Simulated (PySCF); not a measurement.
# Geometry relaxation of BSi2H4Cl

- system: BSi2H4Cl, multiplicity 3
- method: PBE0-D3(BJ)/def2-SVP geometry optimisation, gas phase (PySCF 2.14.0)

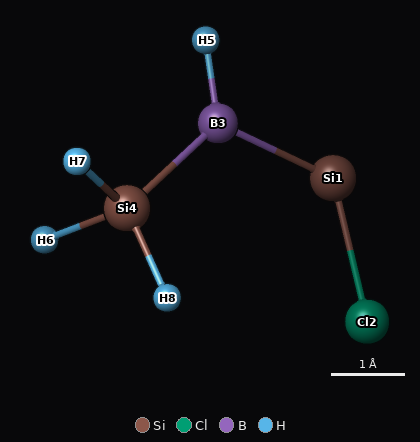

**Figure 1.** The input geometry (ball-and-stick view, seen at a tilt; atoms are numbered from 1 in the order of the input).

## Input file
```
{"job": {"xc": "PBE0", "basis": "def2-SVP", "d3": "d3bj", "grid": 2, "kind": "geom", "shake": 0.01}, "charge": 0, "multiplicity": 3}
Si     1.945110     1.164523    -0.050659
Cl     3.128952    -0.478175     0.154939
B      0.019542     1.114324    -0.112461
Si    -0.882707    -0.592651     0.029238
H     -0.551811     2.119845    -0.245418
H     -1.245729    -1.196086    -1.279085
H     -2.204421    -0.513090     0.728902
H     -0.162859    -1.647244     0.746642
```

The first line tells a small driver script what to run in PySCF; the rest is the geometry in Å.

Run as:
```bash
OMP_NUM_THREADS=1 python <driver script> task.json out
```

## Output
```
step   0  E = -1065.60489545  max force = 0.020016
step   1  E = -1065.60950342  max force = 0.006159
step   2  E = -1065.60977840  max force = 0.002415
step   3  E = -1065.60982561  max force = 0.000660
step   4  E = -1065.60983196  max force = 0.000437
optimisation converged
```

## Trajectory as extended XYZ (Å, eV, eV/Å), 5 frames, from step=0 to step=4
```
8
Properties=species:S:1:pos:R:3:forces:R:3 step=0 energy=-28996.58616
Si    1.9451    1.1645   -0.0507   -0.2008   0.7141  -0.0787
Cl    3.1290   -0.4782    0.1549    0.2091  -0.5274   0.0598
B     0.0195    1.1143   -0.1125    0.8711  -0.2362   0.0372
Si   -0.8827   -0.5927    0.0292   -1.0271  -0.8861   0.1478
H    -0.5518    2.1199   -0.2454   -0.4056   1.0292  -0.1465
H    -1.2457   -1.1961   -1.2791    0.0910   0.0374  -0.4113
H    -2.2044   -0.5131    0.7289   -0.0485   0.2327   0.0991
H    -0.1629   -1.6472    0.7466    0.5108  -0.3637   0.2926
8
Properties=species:S:1:pos:R:3:forces:R:3 step=1 energy=-28996.71154
Si    1.8301    1.0593   -0.0902    0.1642  -0.3167   0.0283
Cl    2.8361   -0.7508    0.1313   -0.0006   0.1899  -0.0188
B    -0.0959    0.9842   -0.1382   -0.1632   0.2561   0.0009
Si   -1.0116   -0.7896    0.0301    0.0834  -0.0692  -0.0647
H    -0.6665    2.0381   -0.2905    0.0116  -0.0173  -0.0076
H    -1.2945   -1.2990   -1.3565   -0.0224  -0.0060   0.0789
H    -2.3113   -0.6315    0.7562   -0.0154  -0.0348  -0.0070
H    -0.1716   -1.8054    0.7377   -0.0577  -0.0019  -0.0099
8
Properties=species:S:1:pos:R:3:forces:R:3 step=2 energy=-28996.71903
Si    1.8301    1.0390   -0.0901    0.0269  -0.1242   0.0092
Cl    2.8491   -0.7574    0.1317   -0.0218   0.1010  -0.0111
B    -0.1059    1.0018   -0.1372   -0.0051   0.0546   0.0086
Si   -1.0084   -0.7859    0.0287    0.0042   0.0172  -0.0176
H    -0.6702    2.0578   -0.2929    0.0238  -0.0143  -0.0006
H    -1.2951   -1.3033   -1.3499   -0.0107  -0.0135   0.0041
H    -2.3121   -0.6450    0.7519   -0.0119  -0.0176   0.0025
H    -0.1727   -1.8016    0.7375   -0.0055  -0.0032   0.0049
8
Properties=species:S:1:pos:R:3:forces:R:3 step=3 energy=-28996.72031
Si    1.8354    1.0353   -0.0907   -0.0235  -0.0339   0.0005
Cl    2.8792   -0.7412    0.1295   -0.0119   0.0274  -0.0021
B    -0.1021    0.9990   -0.1345    0.0178  -0.0270   0.0058
Si   -1.0171   -0.7856    0.0277   -0.0036   0.0313  -0.0033
H    -0.6596    2.0570   -0.2919    0.0092   0.0127  -0.0005
H    -1.3075   -1.3070   -1.3483   -0.0011  -0.0038  -0.0053
H    -2.3229   -0.6451    0.7489    0.0021  -0.0030  -0.0002
H    -0.1905   -1.8068    0.7391    0.0109  -0.0036   0.0051
8
Properties=species:S:1:pos:R:3:forces:R:3 step=4 energy=-28996.72048
Si    1.8332    1.0296   -0.0920   -0.0048   0.0054  -0.0009
Cl    2.8775   -0.7440    0.1313   -0.0009  -0.0015   0.0000
B    -0.1025    1.0000   -0.1345    0.0001  -0.0225   0.0005
Si   -1.0177   -0.7835    0.0272   -0.0077   0.0098   0.0015
H    -0.6556    2.0605   -0.2917    0.0069   0.0070   0.0002
H    -1.3090   -1.3068   -1.3483    0.0012   0.0005  -0.0013
H    -2.3230   -0.6468    0.7499    0.0013  -0.0005  -0.0001
H    -0.1880   -1.8035    0.7379    0.0038   0.0017   0.0000
```

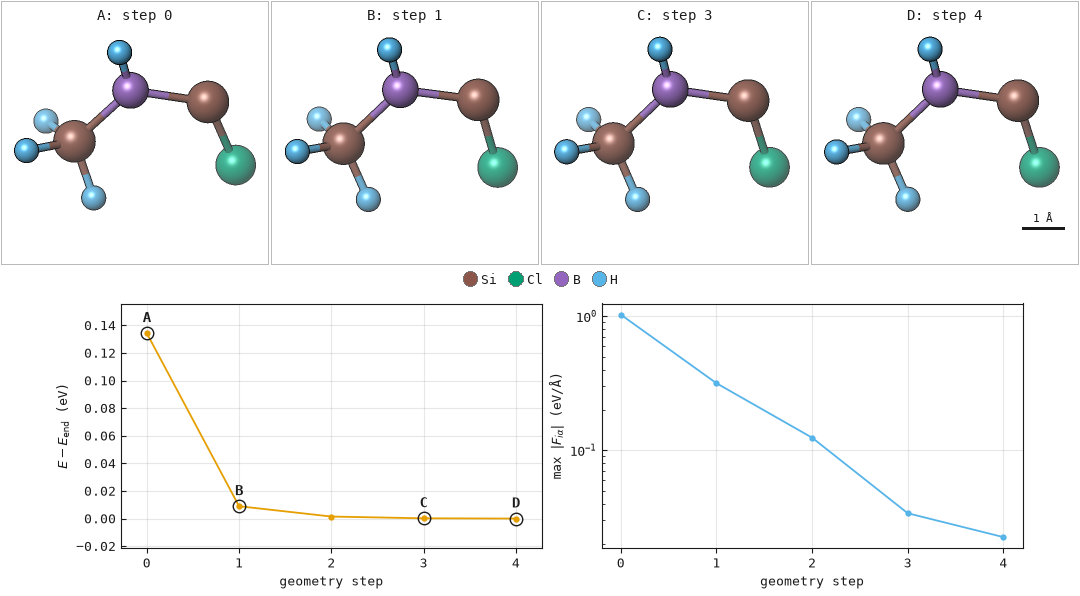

**Figure 2.** Frames of the relaxation (ball-and-stick view, seen at a tilt) above the curves, on which the letters mark them (steps are counted from 0).

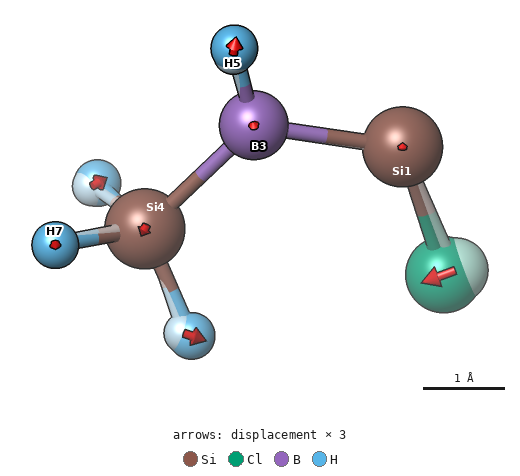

**Figure 3.** Start (faint) and end (solid) with the displacements as red arrows, magnified 3 times (ball-and-stick view, seen at a tilt). The two geometries are laid on each other by the best rigid fit. Cl2 moves most after the best rigid fit: 0.16 Å. Largest moves by element: Cl 0.16 Å, H 0.11 Å, Si 0.06 Å, B 0.04 Å. Among the contacts that change: B3–Si4 1.936 → 2.011 Å, B3–H5 1.164 → 1.206 Å, Si1–Cl2 2.035 → 2.070 Å, Si4–H8 1.465 → 1.495 Å. Among the angles that change: H6–Si4–H7 102.6° → 107.8°, B3–Si4–H6 114.0° → 108.9°, Cl2–Si1–B3 124.3° → 119.6°. The energy falls by 0.134 eV in 4 geometry steps. Largest force component: 1 eV/Å at the start, 0.022 eV/Å at the end. (Atoms are counted from 1 in the order of the input.)

## Key numbers

```csv
quantity,value
outcome,converged
total energy,−1065.609832 hartree
⟨S²⟩,2.004
dipole moment,1.17 D
point group,C1
hardware,"1 CPU thread, shared host"
wall time,49 s
peak memory,0.45 GiB
```

Hardware used: one thread of Arm Neoverse N1. The machine was shared with other jobs.
